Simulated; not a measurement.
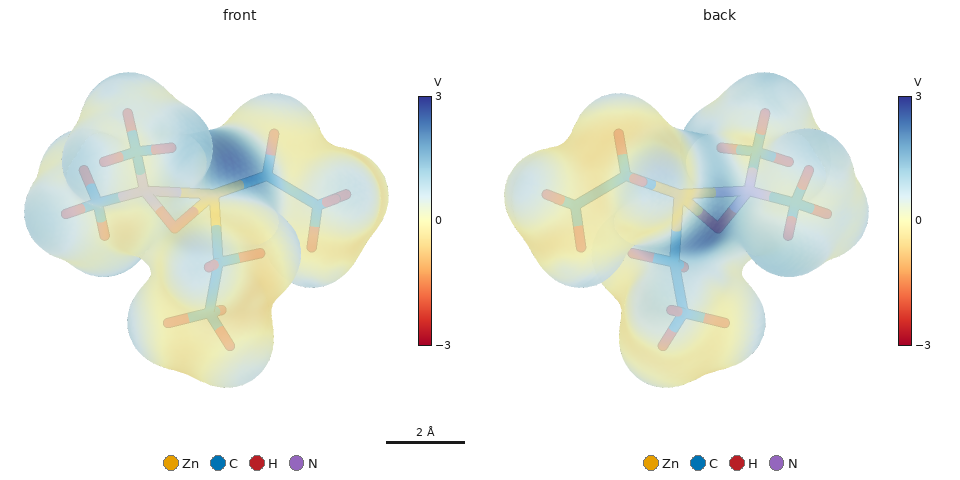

Figure. C$_{6}$H$_{17}$NZn. The molecular electrostatic potential painted on the density surface at 0.004 e/bohr³, seen from the front and from behind; the colour scale runs from red (negative) to blue (positive).

A transition-state structure; geometry: PBE0-D4/def2-TZVP.

Method: RKS PBE0-D4/def2-TZVPP.

Input

```
crystal:
  periodic: [false, false, false]
  atoms:
    - {symbol: Zn, position_ang: [-0.201693, -0.309027, 0.661599]}
    - {symbol: C, position_ang: [0.291740, 1.517953, -0.643160]}
    - {symbol: C, position_ang: [-0.740035, 1.629235, -1.762814]}
    - {symbol: C, position_ang: [-1.665804, -0.424185, 1.962669]}
    - {symbol: C, position_ang: [-2.372991, 0.902653, 2.225009]}
    - {symbol: H, position_ang: [0.947570, 0.231975, -0.708799]}
    - {symbol: N, position_ang: [1.310877, -1.005691, -0.474897]}
    - {symbol: C, position_ang: [2.619282, -1.104926, 0.124704]}
    - {symbol: C, position_ang: [1.069430, -2.018097, -1.474637]}
    - {symbol: H, position_ang: [1.224162, 2.020306, -0.929637]}
    - {symbol: H, position_ang: [-0.047205, 2.086272, 0.236580]}
    - {symbol: H, position_ang: [-0.417332, 1.082450, -2.654042]}
    - {symbol: H, position_ang: [-1.707984, 1.206450, -1.470013]}
    - {symbol: H, position_ang: [-0.931802, 2.662123, -2.073845]}
    - {symbol: H, position_ang: [-2.379683, -1.169571, 1.596657]}
    - {symbol: H, position_ang: [-1.265054, -0.834536, 2.895789]}
    - {symbol: H, position_ang: [-3.192087, 0.796185, 2.945398]}
    - {symbol: H, position_ang: [-2.802549, 1.324308, 1.311962]}
    - {symbol: H, position_ang: [-1.689880, 1.655448, 2.628097]}
    - {symbol: H, position_ang: [2.801483, -0.237454, 0.768852]}
    - {symbol: H, position_ang: [2.738014, -2.007209, 0.740792]}
    - {symbol: H, position_ang: [3.410056, -1.122529, -0.638938]}
    - {symbol: H, position_ang: [0.113126, -1.836492, -1.974092]}
    - {symbol: H, position_ang: [1.853890, -2.014733, -2.244890]}
    - {symbol: H, position_ang: [1.034370, -3.030906, -1.048345]}
basis:
  gaussian: {orbitals: def2-TZVPP}
hamiltonian: {xc: pbe0, dispersion: d4}
output: {orbitals: {seedname: orbitals}}
```

Command:

```sh
dft run in.yaml --threads 11 --pin off --events-out ev --progress --plain --max-ram 174080MiB --backend cuda --devices 0, --max-vram 75GiB
```

Q: Which sites attract a positive test charge, and which a negative one?

A: A positive charge is drawn to the negative regions and a negative charge to the positive ones. The most negative region (about −0.4 V) lies over C2, C3 and C4, the most positive (about +2.4 V) over Zn1.

Time and hardware: the PBE0-D4/def2-TZVPP run behind this (25 atoms in its input) took 2.4 s on one NVIDIA H100 GPU, with 11 threads of AMD EPYC 7R13. The host was shared with other jobs. The program was a development build.
